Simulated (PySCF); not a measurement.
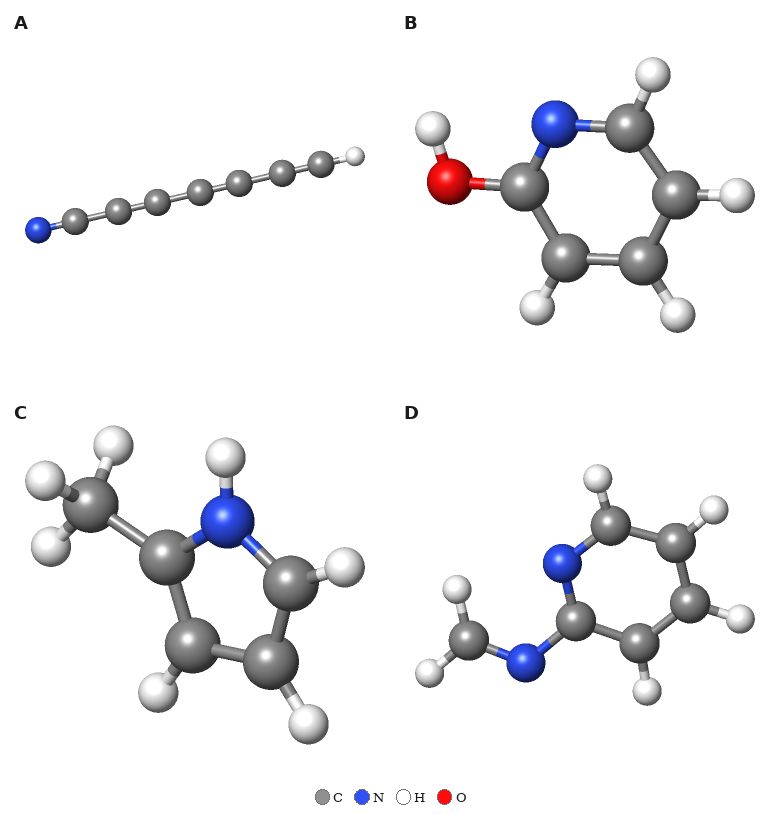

The picture comes from a calculation with PySCF.

```xyz
9
charge 0, multiplicity 1
C    -3.8281   -0.2710   -0.8982
C    -2.6467   -0.1836   -0.6122
C    -1.3278   -0.0862   -0.2923
C    -0.1375    0.0020   -0.0041
C     1.1746    0.0988    0.3144
C     2.3627    0.1871    0.6021
C     3.6880    0.2852    0.9238
N     4.8170    0.3689    1.1976
H    -4.8705   -0.3485   -1.1505
```

### Which panel shows the molecule in this file?

A. The file holds C7HN, `C#CC#CC#CC#N`.

Run times: 4 timed runs behind this (inputs of 9 to 14 atoms) needed 17 s to 3.2 min of wall time each, on one thread (processor not recorded).
